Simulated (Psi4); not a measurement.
## Single-point calculation, with input and output: Si₃H₈

The run: single-point calculation of Si₃H₈. Method and program: B3LYP/6-311++G(3df,3pd), RKS (Psi4 1.11).

The geometry comes from this level: PBE0-D4/def2-TZVP.

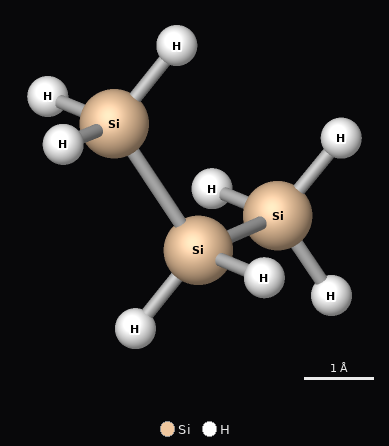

Figure 1. The structure (ball-and-stick view, seen at a tilt).

## Input file (h8si3.inp)
```
memory 1600 MB

molecule {
  0 1
  Si    -2.44260330     2.58274539    -0.99261644
  Si    -0.87413061    -1.52557590    -0.55996365
  Si     3.08390075    -1.46340391     1.40359408
  H     -4.96213734     2.58461622    -2.23955222
  H     -0.66901974     4.12043443    -2.53992419
  H     -2.68821100     3.77962232     1.53944649
  H     -0.64893195    -2.72150798    -3.09945320
  H     -2.66523193    -3.06286810     0.97583567
  H      2.86473032    -0.29279417     3.95034018
  H      4.88271216     0.06005550    -0.12859586
  H      4.11886596    -4.06132380     1.69087024
  units au
  symmetry c1
}

set basis 6-311++G(3df,3pd)
set puream true
set scf_type df
set dft_radial_points 99
set dft_spherical_points 590

E, wfn = energy("b3lyp", return_wfn=True)
print_variables()
```

Launched with:
```bash
psi4 -n 1 h8si3.inp h8si3.out
```

## Log
```
Psi4 1.11 release

   => Loading Basis Set <=

    Name: 6-311++G(3DF,3PD)
    Role: ORBITAL
    Keyword: BASIS

         ---------------------------------------------------------
                                   SCF
                              RKS Reference
                        1 Threads,   1525 MiB Core
         ---------------------------------------------------------

  ==> Geometry <==

    Molecular point group: c1
    Full point group: C1

    Geometry (in Bohr), charge = 0, multiplicity = 1:

       Center              X                  Y                   Z               Mass
    ------------   -----------------  -----------------  -----------------  -----------------
         SI          -2.374344494224     2.701838495648    -0.948938972338    27.976926534650
         SI          -0.805871804224    -1.406482794352    -0.516286182338    27.976926534650
         SI           3.152159555776    -1.344310804352     1.447271547662    27.976926534650
         H           -4.893878534224     2.703709325648    -2.195874752338     1.007825032230
         H           -0.600760934224     4.239527535648    -2.496246722338     1.007825032230
         H           -2.619952194224     3.898715425648     1.583123957662     1.007825032230
         H           -0.580673144224    -2.602414874352    -3.055775732338     1.007825032230
         H           -2.596973124224    -2.943774994352     1.019513137662     1.007825032230
         H            2.932989125776    -0.173701064352     3.994017647662     1.007825032230
         H            4.950970965776     0.179148605648    -0.084918392338     1.007825032230
         H            4.187124765776    -3.942230694352     1.734547707662     1.007825032230

  Running in c1 symmetry.

  Rotational constants: A =      0.30340  B =      0.06740  C =      0.05852 [cm^-1]
  Rotational constants: A =   9095.55754  B =   2020.46162  C =   1754.38262 [MHz]
  Nuclear repulsion =  193.117837226625369

  Charge       = 0
  Multiplicity = 1
  Electrons    = 50
  Nalpha       = 25
  Nbeta        = 25

  ==> Algorithm <==

  SCF Algorithm Type is DF.
  DIIS enabled.
  MOM disabled.
  Fractional occupation disabled.
  Guess Type is SAD.
  Energy threshold   = 1.00e-06
  Density threshold  = 1.00e-06
  Integral threshold = 1.00e-12

  ==> Primary Basis <==

  Basis Set: 6-311++G(3DF,3PD)
    Blend: 6-311++G(3DF,3PD)
    Number of shells: 115
    Number of basis functions: 285
    Number of Cartesian functions: 311
    Spherical Harmonics?: true
    Max angular momentum: 3

  ==> DFT Potential <==

   => LibXC <=

    Version 7.1.2

   => Composite Functional: B3LYP <=

    B3LYP Hyb-GGA Exchange-Correlation Functional

    Deriv               =              1
    GGA                 =           TRUE
    Meta                =          FALSE

    Exchange Hybrid     =           TRUE
    MP2 Hybrid          =          FALSE

   => Exchange Functionals <=

    0.0800   Slater exchange
    0.7200         Becke 88

   => Exact (HF) Exchange <=

    0.2000               HF

   => Correlation Functionals <=

    0.1900   Vosko, Wilk & Nusair (VWN5_RPA)
    0.8100   Lee, Yang & Parr

   => LibXC Density Thresholds  <==

    XC_HYB_GGA_XC_B3LYP:  1.00E-15

   => Molecular Quadrature <=

    Radial Scheme          =       TREUTLER
    Pruning Scheme         =           NONE
    Nuclear Scheme         =       TREUTLER

    Blocking Scheme        =         OCTREE
    BS radius alpha        =              1
    Pruning alpha          =              1
    Radial Points          =             99
    Spherical Points       =            590
    Total Points           =         613223
    Total Blocks           =           4347
    Max Points             =            256
    Max Functions          =            252
    Weights Tolerance      =       1.00E-15

   => Loading Basis Set <=

    Name: (6-311++G(3DF,3PD) AUX)
    Role: JKFIT
    Keyword: DF_BASIS_SCF

  ==> Integral Setup <==

  DFHelper Memory: AOs need 0.461 GiB; user supplied 0.461 GiB.
  SCF_SUBTYPE=INCORE selected. In-core MEM_DF algorithm will be used.
  Using in-core AOs.

  ==> MemDFJK: Density-Fitted J/K Matrices <==

    J tasked:                   Yes
    K tasked:                   Yes
    wK tasked:                   No
    Memory [MiB]:               472
    Algorithm:                 Core
    Schwarz Cutoff:           1E-12
    Mask sparsity (%):       9.8886
    Fitting Condition:        1E-10

   => Auxiliary Basis Set <=

  Basis Set: (6-311++G(3DF,3PD) AUX)
    Blend: AUG-CC-PVTZ-JKFIT
    Number of shells: 238
    Number of basis functions: 806
    Number of Cartesian functions: 980
    Spherical Harmonics?: true
    Max angular momentum: 4

  Cached 20.0% of DFT collocation blocks in 0.645 [GiB].

  Minimum eigenvalue in the overlap matrix is 1.1932201042E-04.
  Reciprocal condition number of the overlap matrix is 1.0542665919E-05.
    Using symmetric orthogonalization.

  ==> Pre-Iterations <==

  SCF Guess: Superposition of Atomic Densities via on-the-fly atomic UHF (no occupation information).

   -------------------------
    Irrep   Nso     Nmo
   -------------------------
     A        285     285
   -------------------------
    Total     285     285
   -------------------------

  ==> Iterations <==

                           Total Energy        Delta E     RMS |[F,P]|

   @DF-RKS iter SAD:  -872.72057923148395   -8.72721e+02   0.00000e+00
   @DF-RKS iter   1:  -873.24359255018430   -5.23013e-01   2.12340e-03 DIIS/ADIIS
   @DF-RKS iter   2:  -873.30000522498665   -5.64127e-02   1.55418e-03 DIIS/ADIIS
   @DF-RKS iter   3:  -873.37510170200198   -7.50965e-02   1.94423e-04 DIIS/ADIIS
   @DF-RKS iter   4:  -873.37716341198166   -2.06171e-03   4.40875e-05 DIIS
   @DF-RKS iter   5:  -873.37725720467142   -9.37927e-05   7.79886e-06 DIIS
   @DF-RKS iter   6:  -873.37725910775794   -1.90309e-06   1.09090e-06 DIIS
   @DF-RKS iter   7:  -873.37725914509372   -3.73358e-08   2.15683e-07 DIIS
  Energy and wave function converged.

  ==> Post-Iterations <==

   Electrons on quadrature grid:
      Ntotal   =   49.9999974268 ; deviation = -2.573e-06

    Orbital Energies [Eh]
    ---------------------

    Doubly Occupied:

       1A    -66.096995     2A    -66.096995     3A    -66.094754
       4A     -5.271436     5A     -5.271428     6A     -5.269661
       7A     -3.629486     8A     -3.629450     9A     -3.629294
      10A     -3.629294    11A     -3.629255    12A     -3.629253
      13A     -3.627509    14A     -3.627502    15A     -3.627421
      16A     -0.582387    17A     -0.539365    18A     -0.490306
      19A     -0.375815    20A     -0.364577    21A     -0.354873
      22A     -0.354179    23A     -0.341979    24A     -0.312930
      25A     -0.287818

    Virtual:

      26A     -0.019835    27A     -0.012030    28A     -0.008862
      29A     -0.005913    30A      0.000675    31A      0.007633
      32A      0.019764    33A      0.024514    34A      0.031066
      35A      0.032678    36A      0.032797    37A      0.038834
      38A      0.048077    39A      0.050542    40A      0.050847
      41A      0.065778    42A      0.074236    43A      0.086075
      44A      0.097805    45A      0.106622    46A      0.108027
      47A      0.109167    48A      0.109725    49A      0.116102
      50A      0.125639    51A      0.130771    52A      0.136693
      53A      0.148876    54A      0.151002    55A      0.163140
      56A      0.166013    57A      0.178698    58A      0.196563
      59A      0.235205    60A      0.242999    61A      0.251247
      62A      0.252345    63A      0.253688    64A      0.254024
      65A      0.269577    66A      0.269850    67A      0.293221
      68A      0.296309    69A      0.304329    70A      0.315691
      71A      0.318592    72A      0.342687    73A      0.346676
      74A      0.347538    75A      0.350572    76A      0.366225
      77A      0.384161    78A      0.385849    79A      0.394438
      80A      0.407511    81A      0.429239    82A      0.434455
      83A      0.443014    84A      0.449248    85A      0.467998
      86A      0.493774    87A      0.500434    88A      0.501544
      89A      0.506169    90A      0.524923    91A      0.525014
      92A      0.530915    93A      0.551698    94A      0.580011
      95A      0.584107    96A      0.592897    97A      0.606466
      98A      0.619147    99A      0.622009   100A      0.660918
     101A      0.662295   102A      0.674807   103A      0.712589
     104A      0.718413   105A      0.718650   106A      0.736314
     107A      0.740435   108A      0.750019   109A      0.754826
     110A      0.755112   111A      0.775141   112A      0.778243
     113A      0.803217   114A      0.811622   115A      0.854589
     116A      0.856795   117A      0.857144   118A      0.863927
     119A      0.873193   120A      0.882092   121A      0.886937
     122A      0.902245   123A      0.943908   124A      0.972578
     125A      0.982773   126A      1.017046   127A      1.032766
     128A      1.034127   129A      1.059892   130A      1.081937
     131A      1.114594   132A      1.115603   133A      1.118089
     134A      1.135252   135A      1.142384   136A      1.144920
     137A      1.170904   138A      1.192055   139A      1.200811
     140A      1.217505   141A      1.241332   142A      1.309910
     143A      1.317872   144A      1.349109   145A      1.415002
     146A      1.415237   147A      1.417270   148A      1.423102
     149A      1.446828   150A      1.494579   151A      1.517952
     152A      1.534724   153A      1.538537   154A      1.570676
     155A      1.585917   156A      1.587193   157A      1.627891
     158A      1.753224   159A      1.756305   160A      1.942985
     161A      1.948052   162A      1.951443   163A      1.959069
     164A      1.975735   165A      1.975769   166A      1.980062
     167A      2.000219   168A      2.015608   169A      2.035438
     170A      2.040532   171A      2.045226   172A      2.063017
     173A      2.073811   174A      2.083087   175A      2.103478
     176A      2.219745   177A      2.286099   178A      2.371471
     179A      2.378497   180A      2.379787   181A      2.385106
     182A      2.388911   183A      2.396197   184A      2.645410
     185A      2.650878   186A      2.663715   187A      2.685629
     188A      2.701441   189A      2.741265   190A      2.743660
     191A      2.752592   192A      3.006164   193A      3.007158
     194A      3.032764   195A      3.051158   196A      3.052981
     197A      3.061380   198A      3.121651   199A      3.135362
     200A      3.135947   201A      3.173866   202A      3.198224
     203A      3.205288   204A      3.212712   205A      3.239109
     206A      3.243757   207A      3.255452   208A      3.314769
     209A      3.319168   210A      3.350623   211A      3.361122
     212A      3.380254   213A      3.406612   214A      3.453451
     215A      3.459470   216A      3.467133   217A      3.471140
     218A      3.489283   219A      3.538324   220A      3.539002
     221A      3.539209   222A      3.623240   223A      3.649166
     224A      3.703236   225A      3.760965   226A      3.784851
     227A      3.805438   228A      3.859486   229A      3.926028
     230A      3.963450   231A      3.965778   232A      3.970370
     233A      3.979045   234A      3.980747   235A      3.987195
     236A      4.028051   237A      4.052810   238A      4.067730
     239A      4.067977   240A      4.446358   241A      4.448519
     242A      4.479701   243A      4.561460   244A      4.574608
     245A      4.580613   246A      4.587389   247A      6.126827
     248A      6.246106   249A      6.263674   250A      8.316283
     251A      8.335949   252A      8.343528   253A      8.345495
     254A      8.347049   255A      8.365551   256A      8.378782
     257A      8.388674   258A      8.392302   259A      8.402525
     260A      8.404918   261A      8.412111   262A      8.419620
     263A      8.422631   264A      8.424607   265A      8.434126
     266A      8.779235   267A      8.798633   268A      8.809238
     269A      8.818469   270A      8.830112   271A      8.832734
     272A      8.861308   273A      8.874111   274A     11.604293
     275A     11.714733   276A     11.729706   277A     11.842238
     278A     12.060548   279A     12.093680   280A     12.097644
     281A     12.103330   282A     12.136294   283A    141.592810
     284A    141.796258   285A    141.809665

    Final Occupation by Irrep:
              A
    DOCC [    25 ]
    NA   [    25 ]
    NB   [    25 ]

  @DF-RKS Final Energy:  -873.37725914509372

   => Energetics <=

    Nuclear Repulsion Energy =            193.1178372266253689
    One-Electron Energy =               -1593.6657221323141584
    Two-Electron Energy =                 580.2013260134627899
    DFT Exchange-Correlation Energy =     -53.0307002528677600
    Empirical Dispersion Energy =           0.0000000000000000
    VV10 Nonlocal Energy =                  0.0000000000000000
    Total Energy =                       -873.3772591450937171

Computation Completed

Properties will be evaluated at   0.000000,   0.000000,   0.000000 [a0]

Properties computed using the SCF density matrix

 Multipole Moments:

 ------------------------------------------------------------------------------------
     Multipole            Electronic (a.u.)      Nuclear  (a.u.)        Total (a.u.)
 ------------------------------------------------------------------------------------

 L = 1.  Multiply by 2.5417464519 to convert [e a0] to [Debye]
 Dipole X            :         -0.4045440            0.3860525           -0.0184915
 Dipole Y            :         -0.7058574            0.6736078           -0.0322496
 Dipole Z            :         -0.2588502            0.2470364           -0.0118138
 Magnitude           :                                                    0.0390069

 ------------------------------------------------------------------------------------

	total time  =         50 seconds =       0.83 minutes

  Variable Map:
  ----------------------------------------------------------------------------
  "CURRENT ENERGY"              =>    -873.377259145094
  "CURRENT REFERENCE ENERGY"    =>    -873.377259145094
  "DD SOLVATION ENERGY"         =>       0.000000000000
  "DFT FUNCTIONAL TOTAL ENERGY" =>    -873.377259145094
  "DFT TOTAL ENERGY"            =>    -873.377259145094
  "DFT VV10 ENERGY"             =>       0.000000000000
  "DFT XC ENERGY"               =>     -53.030700252868
  "GRID ELECTRONS ALPHA"        =>      24.999998713399
  "GRID ELECTRONS BETA"         =>      24.999998713399
  "GRID ELECTRONS TOTAL"        =>      49.999997426797
  "NUCLEAR REPULSION ENERGY"    =>     193.117837226625
  "ONE-ELECTRON ENERGY"         =>   -1593.665722132314
  "PCM POLARIZATION ENERGY"     =>       0.000000000000
  "PE ENERGY"                   =>       0.000000000000
  "SCF ITERATION ENERGY"        =>    -873.377259145094
  "SCF ITERATIONS"              =>       7.000000000000
  "SCF TOTAL ENERGY"            =>    -873.377259145094
  "TWO-ELECTRON ENERGY"         =>     580.201326013463
  "XC GRID RADIAL POINTS"       =>      99.000000000000
  "XC GRID SPHERICAL POINTS"    =>     590.000000000000
  "XC GRID TOTAL POINTS"        =>  613223.000000000000

  Array Variable Map:
  ----------------------------------------------------------------------------
  "CURRENT DIPOLE"              =>      -0.018491510570 ... -0.011813818817 1 by 3
  "SCF DIPOLE"                  =>      -0.018491510570 ... -0.011813818817 1 by 3
  "SCF TOTAL ENERGIES"          =>    -872.720579231484 ... -873.377259145094 1 by 8

    Psi4 run time: 0:00:50.08
```

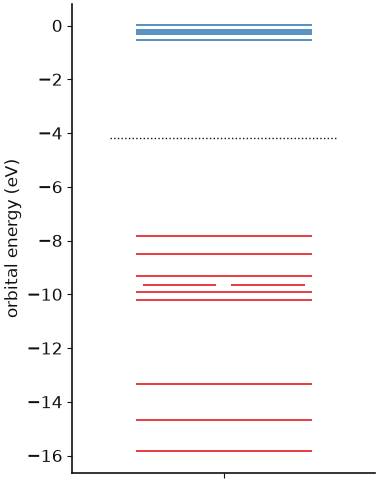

Figure 2. Orbital energies near the frontier; the dotted line parts filled from empty levels, and levels within 0.02 eV of each other stand side by side. Highest filled −7.83 eV, lowest empty −0.54 eV, 7.29 eV apart.

## Results in brief

| quantity | value |
| --- | --- |
| outcome | converged |
| total energy | −873.377259 hartree |
| basis functions | 285 |
| HOMO | −7.83 eV |
| LUMO | −0.54 eV |
| dipole moment | 0.10 D |
| hardware | 1 thread of Intel Xeon (Sapphire Rapids), 192 GiB of memory available, shared host |
| wall time | 52 s |
| peak memory | 1.4 GiB |
